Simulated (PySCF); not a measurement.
System: C$_{3}$H$_{12}$O$_{3}$SSiZr ((OMe)3Zr-S-SiH3).

```json
{"atom": "Zr", "x (Å)": "0.1874", "y (Å)": "0.2346", "z (Å)": "0.3628"}
{"atom": "O", "x (Å)": "-0.7667", "y (Å)": "0.5403", "z (Å)": "-1.2693"}
{"atom": "C", "x (Å)": "-1.4316", "y (Å)": "0.7497", "z (Å)": "-2.4643"}
{"atom": "O", "x (Å)": "1.4688", "y (Å)": "-1.1742", "z (Å)": "0.1526"}
{"atom": "C", "x (Å)": "2.4099", "y (Å)": "-2.1852", "z (Å)": "0.0876"}
{"atom": "O", "x (Å)": "1.0118", "y (Å)": "1.8217", "z (Å)": "1.0474"}
{"atom": "C", "x (Å)": "1.6545", "y (Å)": "2.9741", "z (Å)": "1.4650"}
{"atom": "S", "x (Å)": "-1.5100", "y (Å)": "-0.4536", "z (Å)": "2.0445"}
{"atom": "Si", "x (Å)": "-2.7414", "y (Å)": "-1.6241", "z (Å)": "0.7546"}
{"atom": "H", "x (Å)": "-2.5014", "y (Å)": "0.9528", "z (Å)": "-2.2831"}
{"atom": "H", "x (Å)": "-1.0087", "y (Å)": "1.6131", "z (Å)": "-3.0070"}
{"atom": "H", "x (Å)": "-1.3590", "y (Å)": "-0.1363", "z (Å)": "-3.1191"}
{"atom": "H", "x (Å)": "2.5552", "y (Å)": "-2.5260", "z (Å)": "-0.9525"}
{"atom": "H", "x (Å)": "2.0903", "y (Å)": "-3.0550", "z (Å)": "0.6883"}
{"atom": "H", "x (Å)": "3.3865", "y (Å)": "-1.8457", "z (Å)": "0.4759"}
{"atom": "H", "x (Å)": "2.7273", "y (Å)": "2.9471", "z (Å)": "1.2042"}
{"atom": "H", "x (Å)": "1.5743", "y (Å)": "3.0887", "z (Å)": "2.5600"}
{"atom": "H", "x (Å)": "1.2100", "y (Å)": "3.8697", "z (Å)": "0.9968"}
{"atom": "H", "x (Å)": "-3.4394", "y (Å)": "-2.6691", "z (Å)": "1.5614"}
{"atom": "H", "x (Å)": "-1.9324", "y (Å)": "-2.3168", "z (Å)": "-0.3001"}
{"atom": "H", "x (Å)": "-3.7723", "y (Å)": "-0.7898", "z (Å)": "0.0645"}
```

Geometry: PBE0-D3(BJ)/def2-SVP; core potentials replace the inner electrons of Zr.

All numbers below come from wB97X-D/def2-SVPD, SCF density, gas phase, scalar-relativistic core potentials on the heavy atoms (PySCF 2.14.0).

> What can the converged electron density and electron localisation function tell about the bonding?

C–O (1.38 Å): ρ at the midpoint is about 2.2 e/Å³, with its minimum of 1.8 e/Å³ about 0.5 Å from C; the ELF peaks at about 0.90 between the atoms, as expected for a polar covalent bond.
Zr–O (1.92 Å): ρ at the midpoint is about 0.89 e/Å³; the ELF peaks at about 0.80 in the valence shell of O, 0.5 Å from its nucleus, and drops to about 0.15 between the two atoms.
C–H (1.10 Å): ρ is about 2 e/Å³ halfway; the ELF climbs to about 1 towards the hydrogen, as it does in any bond to H (an ordinary covalent bond to hydrogen).

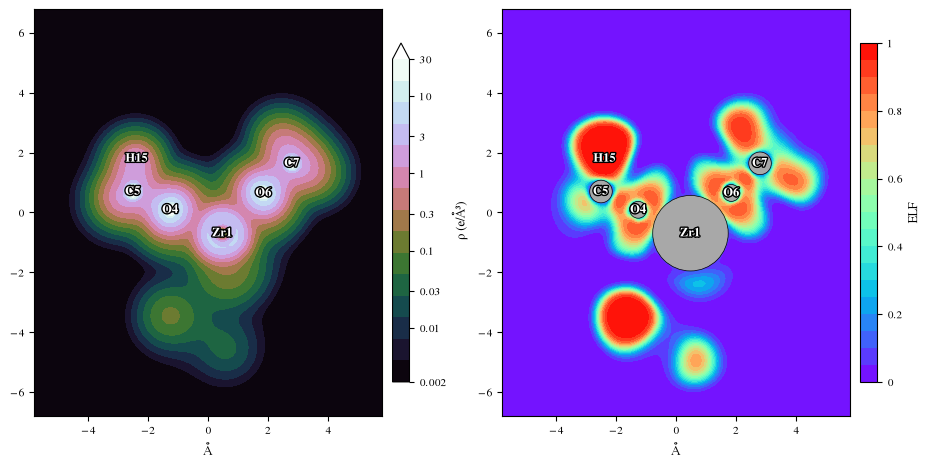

Computed electron density and electron localisation function on the plane of atoms O4, C5 and H15, in this order. Grey discs cover the atomic cores in the ELF map. 

Time and hardware: the TDDFT wB97X-D/def2-SVPD run behind this (21 atoms in its input) took 2.1 min of wall time on one thread of Intel Xeon 6975P-C, with a peak memory of 1.7 GiB. The host was shared, so the time is rough.
